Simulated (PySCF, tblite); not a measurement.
# C₄H₄S: bond homolysis, part 2 of 4

tblite 0.8.0 and PySCF 2.14.0. Atoms count from 0. The steps go on from the part before.

### Step 9. Optimising the geometry at PBE0-D3(BJ)/def2-SVP

This step treats C₄H₃S radical, labelled `[c]1ccsc1` (the label fixes atoms and charge, not where charge and spin sit).

The job: settings as JSON, then the geometry in Å.

```
{"job": {"xc": "PBE0", "basis": "def2-SVP", "d3": "d3bj", "grid": 1, "kind": "geom"}, "charge": 0, "multiplicity": 2}
C      0.513072    -0.784252     0.073864
C     -0.859183    -0.502993     0.111311
C     -1.063240     0.829266    -0.070724
S      0.407547     1.708971    -0.283974
C      1.347178     0.226040    -0.122117
H     -1.636542    -1.227526     0.261859
H     -1.994576     1.360886    -0.091628
H      2.412526     0.274675    -0.187201
```

The log of the run:

```text
step   0  E = -551.76258482  max force = 0.028579
step   1  E = -551.76456699  max force = 0.006829
step   2  E = -551.76464673  max force = 0.000851
step   3  E = -551.76464999  max force = 0.000394
optimisation converged
```

Run time: 27 s. Hardware: 1 thread of Arm Neoverse N1, shared host.

The steps of the relaxation:

| step | energy from step 0 (eV) | largest force component (eV/Å) |
| --- | --- | --- |
| 0 | 0.0000 | 1.4696 |
| 1 | -0.0539 | 0.3512 |
| 2 | -0.0561 | 0.0438 |
| 3 | -0.0562 | 0.0203 |

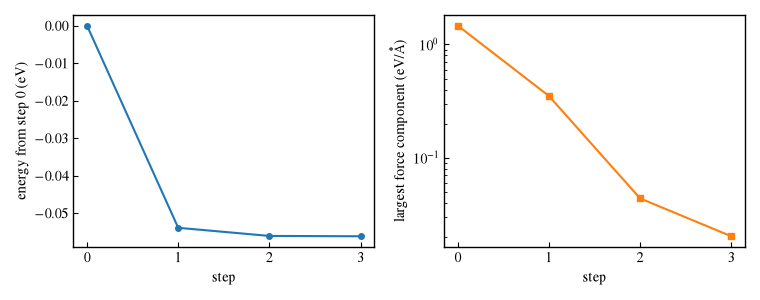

Energy and force, step by step.

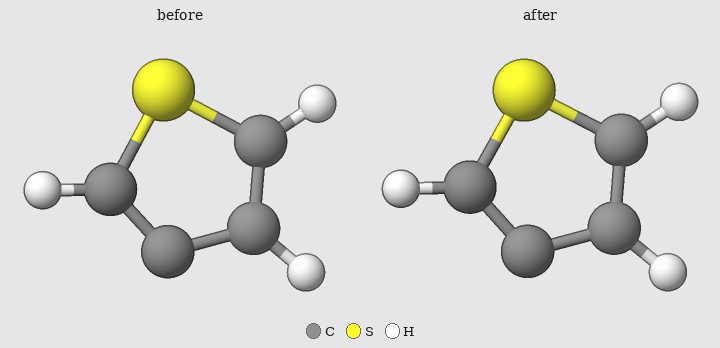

Before and after, at one scale.

Close pairs (by a distance rule), those that changed most:

| bond | before (Å) | after (Å) | change (Å) |
| --- | --- | --- | --- |
| C0–C4 | 1.325 | 1.353 | +0.028 |
| S3–C4 | 1.763 | 1.735 | -0.028 |
| C4–H7 | 1.068 | 1.089 | +0.020 |
| C2–H6 | 1.073 | 1.090 | +0.017 |
| C1–H5 | 1.073 | 1.090 | +0.017 |
| C1–C2 | 1.360 | 1.374 | +0.014 |
| C0–C1 | 1.401 | 1.412 | +0.010 |
| C2–S3 | 1.727 | 1.720 | -0.007 |

The end geometry stands in the next job.

| at the end point | value |
| --- | --- |
| point group (found at 0.08 Å tolerance) | Cs |
| rotational constants (GHz, main isotopes) | 8.286, 5.721, 3.384 |
| dipole moment (D) | 0.60 |
| ⟨S²⟩ | 0.761 |

### Step 10. Harmonic vibrations (C₄H₃S radical, [c]1ccsc1): PBE0-D3(BJ)/def2-SVP

The job: settings as JSON, then the geometry in Å.

```
{"job": {"xc": "PBE0", "basis": "def2-SVP", "d3": "d3bj", "grid": 2, "kind": "hessian"}, "charge": 0, "multiplicity": 2}
C      0.520682    -0.790034     0.099136
C     -0.863136    -0.512407     0.124329
C     -1.065532     0.829813    -0.088007
S      0.408439     1.687354    -0.309553
C      1.359760     0.249137    -0.114718
H     -1.660165    -1.238230     0.285720
H     -2.013772     1.366049    -0.126850
H      2.446001     0.286250    -0.178286
```

The log of the run:

```text
coarse grid: 7832 points
cycle   1  E = -551.6832311625  dE =  8.273e-01  |g| = 1.713e-01  |ddm| = 2.395e+00
cycle   2  E = -551.6792811976  dE =  3.950e-03  |g| = 2.053e-01  |ddm| = 4.772e-01
cycle   3  E = -551.7030182246  dE = -2.374e-02  |g| = 4.887e-02  |ddm| = 3.165e-01
cycle   4  E = -551.7044272543  dE = -1.409e-03  |g| = 2.495e-02  |ddm| = 8.714e-02
cycle   5  E = -551.7048121695  dE = -3.849e-04  |g| = 6.990e-03  |ddm| = 3.798e-02
cycle   6  E = -551.7048650922  dE = -5.292e-05  |g| = 2.736e-03  |ddm| = 1.338e-02
cycle   7  E = -551.7048837656  dE = -1.867e-05  |g| = 1.698e-03  |ddm| = 8.220e-03
cycle   8  E = -551.7048927399  dE = -8.974e-06  |g| = 1.055e-03  |ddm| = 6.708e-03
final grid: 72696 points
cycle   9  E = -551.7646316736  dE = -9.737e-06  |g| = 5.483e-03  |ddm| = 1.636e-02
cycle  10  E = -551.7646101517  dE =  2.152e-05  |g| = 8.112e-03  |ddm| = 1.596e-02
cycle  11  E = -551.7646493575  dE = -3.921e-05  |g| = 9.167e-04  |ddm| = 1.096e-02
cycle  12  E = -551.7646499493  dE = -5.918e-07  |g| = 3.337e-04  |ddm| = 1.256e-03
cycle  13  E = -551.7646502183  dE = -2.690e-07  |g| = 1.880e-04  |ddm| = 8.972e-04
cycle  14  E = -551.7646504338  dE = -2.155e-07  |g| = 1.203e-04  |ddm| = 1.442e-03
cycle  15  E = -551.7646504536  dE = -1.981e-08  |g| = 5.737e-05  |ddm| = 3.500e-04
cycle  16  E = -551.7646504585  dE = -4.917e-09  |g| = 7.599e-06  |ddm| = 2.075e-04
cycle  17  E = -551.7646504586  dE = -1.178e-10  |g| = 2.698e-06  |ddm| = 3.098e-05
cycle  18  E = -551.7646504586  dE = -5.343e-12  |g| = 1.734e-06  |ddm| = 7.718e-06
converged SCF energy = -551.7646504586

mode    cm-1
  1     454.8
  2     561.8
  3     612.6
  4     655.8
  5     750.7
  6     757.0
  7     825.7
  8     872.0
  9     891.5
 10    1068.0
 11    1082.7
 12    1177.8
 13    1367.3
 14    1482.4
 15    1556.7
 16    3251.6
 17    3272.5
 18    3284.3
ZPE 143.104  H(298)-E 156.146  G(298)-E 70.094 kJ/mol  S 288.62 J/(mol K)
```

It took 4.1 min on 1 thread of Arm Neoverse N1, shared host; peak memory 1.5 GiB.

Zero-point energy 143.10 kJ/mol (xTB gave 137.33).

### Step 11. Single point (C4H3S radical, [c]1ccsc1): wB97X-D3(BJ)/def2-TZVP

Geometry: PBE0-D3(BJ)/def2-SVP.

The job, as its differences from that of step 10:

```diff
@@ -1,2 +1,2 @@
-{"job": {"xc": "PBE0", "basis": "def2-SVP", "d3": "d3bj", "grid": 2, "kind": "hessian"}, "charge": 0, "multiplicity": 2}
+{"job": {"kind": "sp", "xc": "wB97X", "basis": "def2-TZVP", "d3": "d3bj", "grid": 2}, "charge": 0, "multiplicity": 2}
 C      0.520682    -0.790034     0.099136
```

The log of the run:

```text
coarse grid: 7832 points
cycle   1  E = -552.4458964266  dE =  1.078e+00  |g| = 1.694e-01  |ddm| = 1.734e+00
cycle   2  E = -552.4684495034  dE = -2.255e-02  |g| = 7.797e-02  |ddm| = 2.776e-01
cycle   3  E = -552.4716203678  dE = -3.171e-03  |g| = 4.404e-02  |ddm| = 1.201e-01
cycle   4  E = -552.4729877865  dE = -1.367e-03  |g| = 1.213e-02  |ddm| = 6.284e-02
cycle   5  E = -552.4731955333  dE = -2.077e-04  |g| = 5.850e-03  |ddm| = 3.285e-02
cycle   6  E = -552.4732480471  dE = -5.251e-05  |g| = 3.177e-03  |ddm| = 1.047e-02
cycle   7  E = -552.4732741023  dE = -2.606e-05  |g| = 1.508e-03  |ddm| = 7.542e-03
cycle   8  E = -552.4732855054  dE = -1.140e-05  |g| = 9.976e-04  |ddm| = 5.126e-03
cycle   9  E = -552.4732898796  dE = -4.374e-06  |g| = 6.547e-04  |ddm| = 3.111e-03
final grid: 72696 points
cycle  10  E = -552.4652021510  dE = -2.894e-05  |g| = 1.977e-03  |ddm| = 1.873e-02
cycle  11  E = -552.4652037513  dE = -1.600e-06  |g| = 1.644e-03  |ddm| = 2.855e-03
cycle  12  E = -552.4652051827  dE = -1.431e-06  |g| = 3.980e-04  |ddm| = 1.238e-03
cycle  13  E = -552.4652057482  dE = -5.655e-07  |g| = 2.989e-04  |ddm| = 8.631e-04
cycle  14  E = -552.4652061117  dE = -3.635e-07  |g| = 2.255e-04  |ddm| = 7.359e-04
cycle  15  E = -552.4652064677  dE = -3.560e-07  |g| = 7.871e-05  |ddm| = 1.288e-03
cycle  16  E = -552.4652065003  dE = -3.262e-08  |g| = 3.046e-05  |ddm| = 4.022e-04
cycle  17  E = -552.4652065032  dE = -2.945e-09  |g| = 1.081e-05  |ddm| = 1.218e-04
converged SCF energy = -552.4652065032
```

It took 27 s on 1 thread of Arm Neoverse N1, shared host.

### Step 12. Optimising the geometry with GFN2-xTB

This step treats C₄H₃S radical, labelled `[c]1cccs1` (the label fixes atoms and charge, not where charge and spin sit).

The job: settings as JSON, then the geometry in Å.

```
{"job": {"kind": "relax", "xc": "GFN2-xTB", "basis": "xTB"}, "charge": 0, "multiplicity": 2}
C      0.548600    -0.848200     0.078600
C     -0.861300    -0.494700     0.096800
C     -1.047700     0.830300    -0.058000
S      0.407100     1.704400    -0.297200
C      1.329600     0.246700    -0.112000
H      0.908400    -1.856400     0.197300
H     -1.654600    -1.218100     0.262600
H      2.430600     0.294600    -0.190800
```

The log of the run:

```text
step      E/eV     max force
  0    -359.19540    1.016
  1    -359.23004    0.520
  2    -359.24202    0.314
  3    -359.24701    0.181
  4    -359.24795    0.094
  5    -359.24843    0.053
  6    -359.24871    0.041
  7    -359.24882    0.035
  8    -359.24892    0.026
  9    -359.24897    0.022
 10    -359.24900    0.014
 11    -359.24901    0.013
 12    -359.24902    0.011
 13    -359.24903    0.009
```

Step by step:

| step | energy from step 0 (eV) | largest force (eV/Å) |
| --- | --- | --- |
| 0 | 0.0000 | 1.0156 |
| 1 | -0.0346 | 0.5197 |
| 2 | -0.0466 | 0.3138 |
| 3 | -0.0516 | 0.1813 |
| 4 | -0.0525 | 0.0942 |
| 5 | -0.0530 | 0.0528 |
| 6 | -0.0533 | 0.0408 |
| 7 | -0.0534 | 0.0350 |
| 8 | -0.0535 | 0.0265 |
| 9 | -0.0536 | 0.0217 |
| 10 | -0.0536 | 0.0141 |
| 11 | -0.0536 | 0.0129 |
| 12 | -0.0536 | 0.0110 |
| 13 | -0.0536 | 0.0095 |

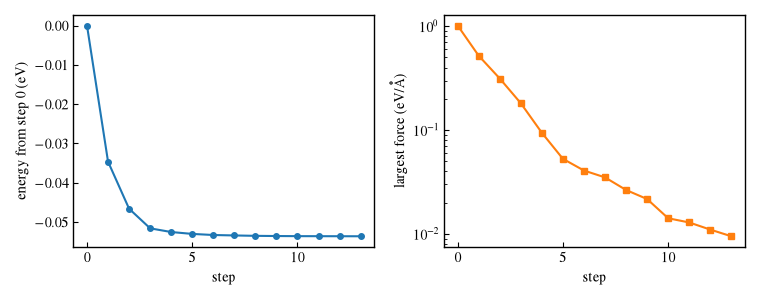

Energy and largest force along the relaxation.

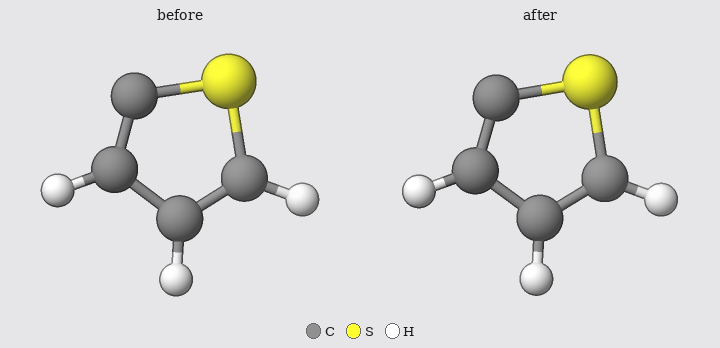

The geometry before (left) and after (right).

Close pairs (by a distance rule), those that changed most:

| bond | before (Å) | after (Å) | change (Å) |
| --- | --- | --- | --- |
| C4–H7 | 1.105 | 1.072 | -0.033 |
| C0–C1 | 1.454 | 1.427 | -0.027 |
| C2–S3 | 1.714 | 1.700 | -0.014 |
| C1–H6 | 1.086 | 1.073 | -0.013 |
| C1–C2 | 1.347 | 1.341 | -0.006 |
| S3–C4 | 1.735 | 1.730 | -0.005 |
| C0–H5 | 1.077 | 1.076 | -0.001 |
| C0–C4 | 1.358 | 1.357 | -0.001 |

The final coordinates are the input of the step that follows.

### Step 13. Harmonic vibrations with GFN2-xTB

The job: settings as JSON, then the geometry in Å.

```
{"job": {"kind": "ir", "xc": "GFN2-xTB", "basis": "xTB"}, "charge": 0, "multiplicity": 2}
C      0.533559    -0.833357     0.076903
C     -0.855033    -0.505570     0.109698
C     -1.015421     0.813143    -0.071666
S      0.415028     1.707966    -0.282988
C      1.329174     0.247210    -0.124774
H      0.895406    -1.838634     0.200682
H     -1.640195    -1.221355     0.258943
H      2.398135     0.289328    -0.189619
```

The log of the run:

```text
mode    cm-1     km/mol
  1     332.4      0.59
  2     470.5      0.00
  3     573.6      3.58
  4     703.9      8.17
  5     731.2     24.58
  6     777.1      7.54
  7     819.5      8.78
  8     824.5      0.13
  9     843.2     28.11
 10    1047.5      2.32
 11    1068.4      0.48
 12    1154.2      4.09
 13    1276.4      0.24
 14    1436.0     44.24
 15    1550.9      5.88
 16    3118.1     11.48
 17    3151.0     11.24
 18    3163.0      5.51
ZPE 137.818  H(298)-E 151.445  G(298)-E 64.432 kJ/mol  S 291.84 J/(mol K)
```

Which atoms move in the most intense modes:

| cm⁻¹ | km/mol | atoms |
| --- | --- | --- |
| 704 | 8.2 | C1 26 %, C0 25 %, S3 18 %, C4 13 % |
| 731 | 24.6 | H7 60 %, H5 14 %, H6 12 % |
| 777 | 7.5 | H6 33 %, H5 28 %, H7 23 % |
| 820 | 8.8 | C4 53 %, S3 14 %, H7 12 % |
| 843 | 28.1 | C2 64 %, S3 18 % |
| 1436 | 44.2 | C4 26 %, C2 25 %, C0 24 %, C1 21 % |
| 3118 | 11.5 | H5 90 % |
| 3151 | 11.2 | H6 90 % |

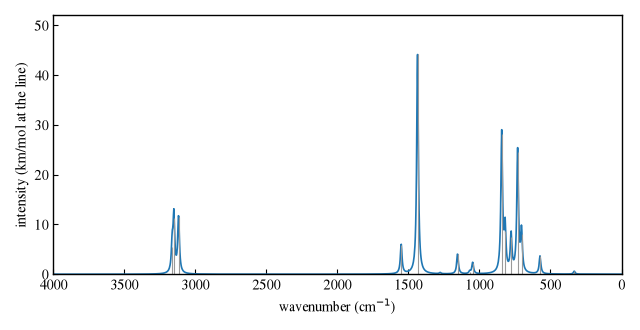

The infrared spectrum from these modes, unscaled. Lines are broadened to a width of 14 cm⁻¹ (Lorentzian).

### Step 14. Optimising the geometry at PBE0-D3(BJ)/def2-SVP

This step treats C4H3S radical, labelled `[c]1cccs1` (the label fixes atoms and charge, not where charge and spin sit).

The job, as its differences from that of step 13:

```diff
@@ -1,2 +1,2 @@
-{"job": {"kind": "ir", "xc": "GFN2-xTB", "basis": "xTB"}, "charge": 0, "multiplicity": 2}
+{"job": {"xc": "PBE0", "basis": "def2-SVP", "d3": "d3bj", "grid": 1, "kind": "geom"}, "charge": 0, "multiplicity": 2}
 C      0.533559    -0.833357     0.076903
```

The log of the run:

```text
step   0  E = -551.75932875  max force = 0.016878
step   1  E = -551.76049700  max force = 0.002208
step   2  E = -551.76050624  max force = 0.000140
optimisation converged
```

Run time: 20 s. Hardware: 1 thread of Arm Neoverse N1, shared host.

Along the way:

| step | energy from step 0 (eV) | largest force component (eV/Å) |
| --- | --- | --- |
| 0 | 0.0000 | 0.8679 |
| 1 | -0.0318 | 0.1135 |
| 2 | -0.0320 | 0.0072 |

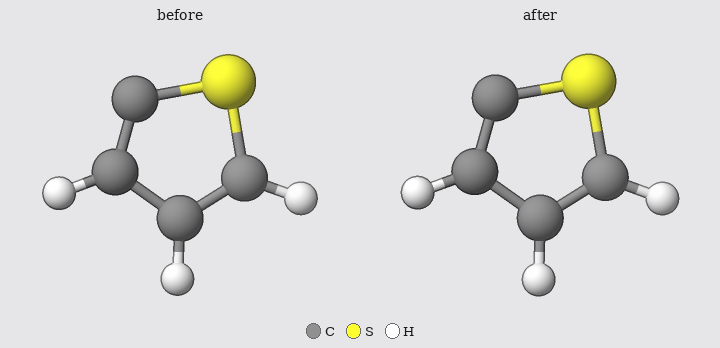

The geometry before (left) and after (right).

Close pairs (by a distance rule), those that changed most:

| bond | before (Å) | after (Å) | change (Å) |
| --- | --- | --- | --- |
| C4–H7 | 1.072 | 1.090 | +0.018 |
| C1–H6 | 1.073 | 1.090 | +0.018 |
| C1–C2 | 1.341 | 1.358 | +0.017 |
| C0–H5 | 1.076 | 1.092 | +0.016 |
| C0–C4 | 1.357 | 1.370 | +0.013 |
| C0–C1 | 1.427 | 1.434 | +0.007 |
| S3–C4 | 1.730 | 1.732 | +0.001 |
| C2–S3 | 1.700 | 1.700 | +0.000 |

The final coordinates are the input of the step that follows.

| at the end point | value |
| --- | --- |
| point group (found at 0.08 Å tolerance) | Cs |
| rotational constants (GHz, main isotopes) | 8.961, 5.307, 3.333 |
| dipole moment (D) | 1.11 |
| ⟨S²⟩ | 0.765 |

### Step 15. Harmonic vibrations (C₄H₃S radical, [c]1cccs1): PBE0-D3(BJ)/def2-SVP

The job: settings as JSON, then the geometry in Å.

```
{"job": {"xc": "PBE0", "basis": "def2-SVP", "d3": "d3bj", "grid": 2, "kind": "hessian"}, "charge": 0, "multiplicity": 2}
C      0.530982    -0.834386     0.080695
C     -0.865944    -0.509919     0.113397
C     -1.022026     0.825301    -0.075700
S      0.413232     1.711255    -0.291862
C      1.335348     0.254567    -0.127590
H      0.917978    -1.847040     0.208543
H     -1.670961    -1.229390     0.266202
H      2.422485     0.289061    -0.195672
```

The log of the run:

```text
coarse grid: 7832 points
cycle   1  E = -551.6745752140  dE =  8.290e-01  |g| = 1.982e-01  |ddm| = 2.382e+00
cycle   2  E = -551.6534272250  dE =  2.115e-02  |g| = 2.853e-01  |ddm| = 5.911e-01
cycle   3  E = -551.6987709074  dE = -4.534e-02  |g| = 4.979e-02  |ddm| = 3.611e-01
cycle   4  E = -551.7003418594  dE = -1.571e-03  |g| = 1.919e-02  |ddm| = 9.774e-02
cycle   5  E = -551.7006042330  dE = -2.624e-04  |g| = 8.129e-03  |ddm| = 2.849e-02
cycle   6  E = -551.7006678841  dE = -6.365e-05  |g| = 3.968e-03  |ddm| = 1.620e-02
cycle   7  E = -551.7006933824  dE = -2.550e-05  |g| = 2.787e-03  |ddm| = 9.355e-03
cycle   8  E = -551.7007100482  dE = -1.667e-05  |g| = 1.445e-03  |ddm| = 8.503e-03
cycle   9  E = -551.7007161534  dE = -6.105e-06  |g| = 6.182e-04  |ddm| = 5.962e-03
final grid: 72696 points
cycle  10  E = -551.7604919344  dE = -9.102e-06  |g| = 5.473e-03  |ddm| = 1.662e-02
cycle  11  E = -551.7604690679  dE =  2.287e-05  |g| = 8.219e-03  |ddm| = 1.585e-02
cycle  12  E = -551.7605088973  dE = -3.983e-05  |g| = 9.362e-04  |ddm| = 1.086e-02
cycle  13  E = -551.7605094404  dE = -5.431e-07  |g| = 2.388e-04  |ddm| = 1.192e-03
cycle  14  E = -551.7605095415  dE = -1.011e-07  |g| = 1.251e-04  |ddm| = 5.160e-04
cycle  15  E = -551.7605096294  dE = -8.792e-08  |g| = 6.660e-05  |ddm| = 7.850e-04
cycle  16  E = -551.7605096426  dE = -1.315e-08  |g| = 6.216e-05  |ddm| = 3.205e-04
cycle  17  E = -551.7605096473  dE = -4.755e-09  |g| = 1.061e-05  |ddm| = 1.809e-04
cycle  18  E = -551.7605096476  dE = -2.331e-10  |g| = 4.285e-06  |ddm| = 4.616e-05
cycle  19  E = -551.7605096476  dE = -3.376e-11  |g| = 1.935e-06  |ddm| = 1.112e-05
converged SCF energy = -551.7605096476

mode    cm-1
  1     409.1
  2     539.6
  3     618.1
  4     691.1
  5     747.3
  6     795.8
  7     848.6
  8     877.2
  9     918.3
 10    1048.1
 11    1085.7
 12    1214.9
 13    1354.5
 14    1471.2
 15    1589.6
 16    3233.2
 17    3253.6
 18    3273.0
ZPE 143.366  H(298)-E 156.442  G(298)-E 70.283 kJ/mol  S 288.98 J/(mol K)
```

Wall time 4 min (1 thread of Arm Neoverse N1, shared host); peak memory 1.5 GiB.

Zero-point energy 143.37 kJ/mol (xTB gave 137.82).

(Part 2 of 4 ends here.)
